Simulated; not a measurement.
# Single-point calculation of LuH2

LuH2 (Fm-3m, 3 atoms in the cell), computed with DFT PBEsol, scalar-relativistic, plane waves, PAW, no spin polarisation.

It belongs to a series of runs on one base structure; here: volume 10.484 Å³/atom. Figures and captions count atoms from 1; the log counts them from 0 in places.

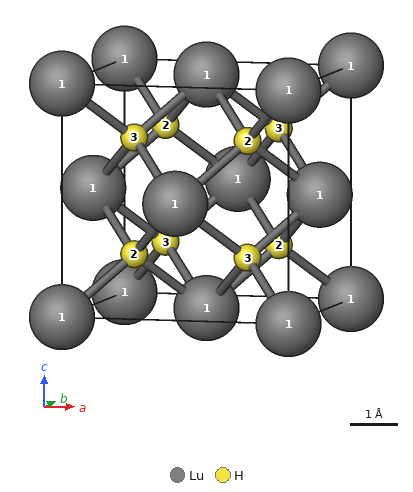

**Figure 1.** The input geometry (ball-and-stick view of the cell 4 times as large as that of the calculation, set on its symmetry axes, seen slightly off an axis; atoms are numbered from 1 in the order of the input). An atom can appear more than once, as a periodic image. Near neighbours in the periodic cell (some may lie outside the picture): Lu has 8 H at 2.17 Å; H has 4 Lu at 2.17 Å.

### The input
```yaml
crystal:
  lattice:
    - [0.0, 2.50537275, 2.50537275]
    - [2.50537275, 0.0, 2.50537275]
    - [2.50537275, 2.50537275, 0.0]
  atoms:
    - { symbol: Lu, position: [0.0, 0.0, 0.0] }
    - { symbol: H, position: [0.25, 0.25, 0.25] }
    - { symbol: H, position: [0.75, 0.75, 0.75] }
basis:
  ecutwfc: 420
  ecutrho_ratio: 4
kpoints:
  mp_grid: { grid: [12, 12, 12] }
hamiltonian:
  xc: pbesol
scf:
  occupations: { method: gaussian, width: 0.05 }
output:
  forces: true
  stress: true
  eigenvalues: true
```

Run as:
```bash
dft run input.yaml --threads 4 --pin off --max-ram 8192MiB --backend cpu --events-out ev --progress --plain --runs-dir out
```

### Log
```
Engine: dft, aarch64-unknown-linux-gnu
Pseudopotentials: kind: paw
Pseudopotential: Lu, paw, valence charge 25, recommended cutoff 420 eV (normal), Lu.paw
Pseudopotential: H, paw, valence charge 1, recommended cutoff 420 eV (normal), H.paw
Functional definition: PBEsol
  exchange = pbesol_x
  correlation = pbesol_c
Crystal: 3 atoms, lattice volume = 31.452 Å³
Basis set: ecut = 420 eV, 609 PW (Γ), exchange–correlation on 48×48×48 points (8 copies of the dense FFT grid, shifted against one another)
Bands: 18, of which v1, the nominal top of the filled ones, is band 14 counted from 1 (13 counted from 0)
Symmetry: 48 space group operations
Space group: Fm-3m (ITA 225), of the structure as read, at distance tolerance 3.2e-5 Å
k-points: 72 of 1728
Non-local potential: Lu, projectors of the file, l = 0: 3, l = 1: 2, l = 2: 2, l = 3: 3
Non-local potential: H, projectors of the file, l = 0: 2, l = 1: 1
PAW form: soft (Blöchl's): semilocal exchange-correlation on the pseudo side does not see the compensation charge
PAW frozen core: Lu, regenerated for the run's functional, and the local potential with it (the file was generated under x = pbe(κ = 0.804, μ = 0.2195149727645171), c = pbe(β = 0.06672455060314922))
PAW one-centre angular grid: Lu, 590 points (default); XC on 64 Gauss nodes
PAW one-centre angular grid: H, 110 points (default); XC on 64 Gauss nodes
Initial density: superposition of atomic densities (neutral atoms: chi_scale 0, normalization atom), corrected by the library's trained network
Initial wavefunctions: pseudopotential atomic-orbital guess
Functional: x = pbesol(κ = 0.804, μ = 0.12345679012345678), c = pbesol(β = 0.046)
SCF iter   1: F=—  HF=-14644.948394 eV  |F-HF|=—  |Δ(HF+E_count)|=         —  Δρ=7.24e-3  dr2=1.07e-2  ethr=1.77e-3  ⟨swp⟩=5.2  Hψ=7454  notcnv=0
preconditioner: auto → none  [insulator: Δε(μ)=0.267 eV  Ē_g=14.318 eV  σ=0.050 eV  W_gap=0.59  n_scr=14 (ndim 8)  ℏωp=33.1 eV  f_vac=0.000  D(μ)=0.71/eV (n_scr^D=0)  ε∞_Penn≈6.3]
SCF iter   2: F=—  HF=-14644.942998 eV  |F-HF|=—  |Δ(HF+E_count)|=   5.40e-3  Δρ=2.43e-3  dr2=1.03e-3  ethr=3.97e-5  ⟨swp⟩=2.6  Hψ=3236  notcnv=0  defer=29
SCF iter   3: F=—  HF=-14644.942840 eV  |F-HF|=—  |Δ(HF+E_count)|=   1.57e-4  Δρ=4.70e-4  dr2=6.15e-5  ethr=3.83e-6  ⟨swp⟩=2.1  Hψ=2025  notcnv=0  defer=29
SCF iter   4: F=—  HF=-14644.942791 eV  |F-HF|=—  |Δ(HF+E_count)|=   4.99e-5  Δρ=2.52e-4  dr2=7.88e-6  ethr=2.28e-7  ⟨swp⟩=3.0  Hψ=2989  notcnv=0  defer=29
SCF iter   5: F=—  HF=-14644.942790 eV  |F-HF|=—  |Δ(HF+E_count)|=   5.83e-7  Δρ=7.47e-5  dr2=8.15e-7  ethr=2.92e-8  ⟨swp⟩=3.1  Hψ=2930  notcnv=0  defer=29
SCF iter   6: F=-14644.942790 eV  HF=-14644.942790 eV  |F-HF|=2.85e-9  |Δ(HF+E_count)|=   3.21e-7  Δρ=1.47e-5  dr2=2.93e-8  ethr=3.70e-10  ⟨swp⟩=10.4  Hψ=8380  notcnv=0
SCF 1 converged in 6 iterations: F = -14644.942790 eV  dr2 = 2.93e-8
  greatest PAW one-centre occupation: 0.998 electrons in one spin orbital (limit 2), on the Lu atom at site 0 (counted from 0), in its partial waves of l = 0
```

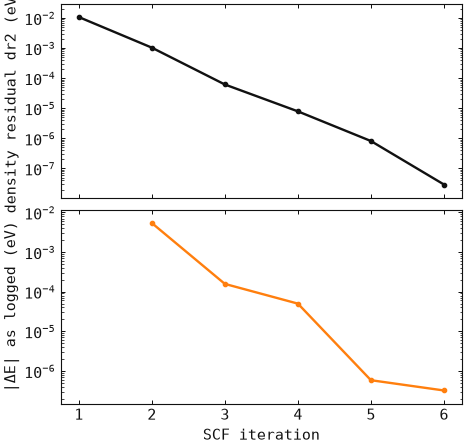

**Figure 2.** Convergence of the self-consistent field: density residual dr2 and size of the energy change against the SCF iteration. The residual falls at every step.

```
SCF converged after 6 iterations
Free energy (F): -14644.942790 eV
Harris-Foulkes:  -14644.942790 eV  (|F-HF|=2.85e-9)
Internal energy: -14644.941897 eV  (E = F + TS)
E sigma→0 (E₀):  -14644.942344 eV
Entropy (-TS):   -0.000893 eV (-0.298 meV/atom)
Fermi energy:    13.249224 eV
--- Per-component energies (eV) ---
  E_band       = -2.424230
  E_kinetic    = 448.865193
  E_local      = -6774.514660  (includes V_loc(G=0)·N_el)
  E_nonlocal   = 583.102286
  E_hartree    = 2837.092223
  E_xc         = -235.965862
  E_vxc        = -282.951078  (∫ρ·V_xc dr)
  E_paw        = -7255.749863  (= ΣΔE_a)
  E_vpaw       = 348.902903  (= ΣTr[D̂ρ^β])
  E_aug_tail   = -0.002180  (compensation charges beyond the density's cutoff)
  E_ewald      = -4248.961202
  E_core_change = 1.192168  (= ΣΔE_core)
  E_smearing   = -0.000893  (= −TS)
  E_closure    = -0.000000  (closes the sum)
  Σ components = -14644.942790   (vs F -14644.942790, Δ=0.00e0)
--- Forces (eV/Å), atoms counted from 1 ---
  atom   1  Lu    -0.00000000    -0.00000000     0.00000000
  atom   2  H     -0.00000000    -0.00000000     0.00000000
  atom   3  H     -0.00000000    -0.00000000    -0.00000000
  max |Σ_I F_I| component: 1.08e-19 eV/Å
--- Stress (GPa, compression-positive) ---
       -2.949515      -0.000000       0.000000
       -0.000000      -2.949515       0.000000
        0.000000      -0.000000      -2.949515
  P = ⅓ Tr σ = -2.9495 GPa (-29.495 kbar)
--- Band table (eV; the first three rows and the last of 72) ---
  k-point 0: bands = ["-42.7223", "-13.2502", "-13.2502", "-13.2502", "3.9917", "8.1561", "8.4732", "8.4732", "8.4732", "8.5450", "8.5450", "8.5450", "12.9435", "14.7236", "14.7236", "14.7236", "17.5963", "17.5963"]
  k-point 1: bands = ["-42.7208", "-13.2830", "-13.2542", "-13.2542", "4.1563", "8.1547", "8.4721", "8.4761", "8.4761", "8.5393", "8.5393", "8.5451", "12.1810", "14.8160", "14.8160", "15.6760", "17.4830", "17.4831"]
  k-point 2: bands = ["-42.7165", "-13.3712", "-13.2650", "-13.2650", "4.6209", "8.1510", "8.4699", "8.4837", "8.4837", "8.5253", "8.5253", "8.5456", "11.1302", "15.0217", "15.0217", "17.2119", "17.3029", "17.3029"]
  k-point 71: bands = ["-42.6915", "-13.5570", "-13.5570", "-13.4097", "8.1769", "8.1769", "8.4675", "8.4777", "8.4777", "8.5079", "8.5114", "8.8915", "8.8915", "12.2356", "15.0582", "19.4572", "19.8901", "19.8901"]
```

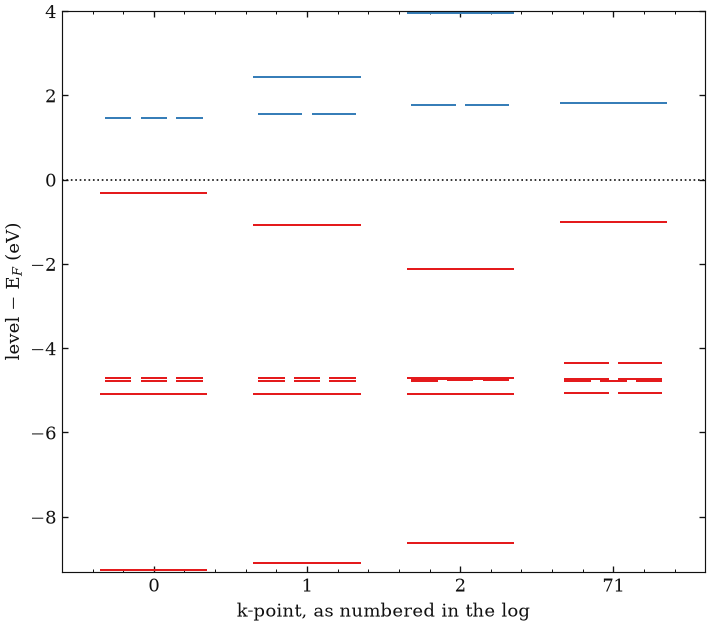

**Figure 3.** Kohn–Sham levels near the Fermi level (dotted) at the few k-points that the log prints; levels within 0.02 eV of each other stand side by side. The system is metallic on the full mesh.

### Summary

```tsv
quantity	value
outcome	converged
space group (tolerance 0.01 Å)	Fm-3m (225)
electrons treated	27
free energy	−14644.9428 eV
Fermi energy	13.249 eV
gap on the k-point mesh	none (metallic)
pressure	−2.95 GPa
largest force (length of the vector)	under 0.001 eV/Å
hardware	4 threads of Arm Neoverse V2, 24 GiB of memory available, shared host
wall time	0.77 s (CPU time 2.2 s)
peak memory	0.33 GiB
```
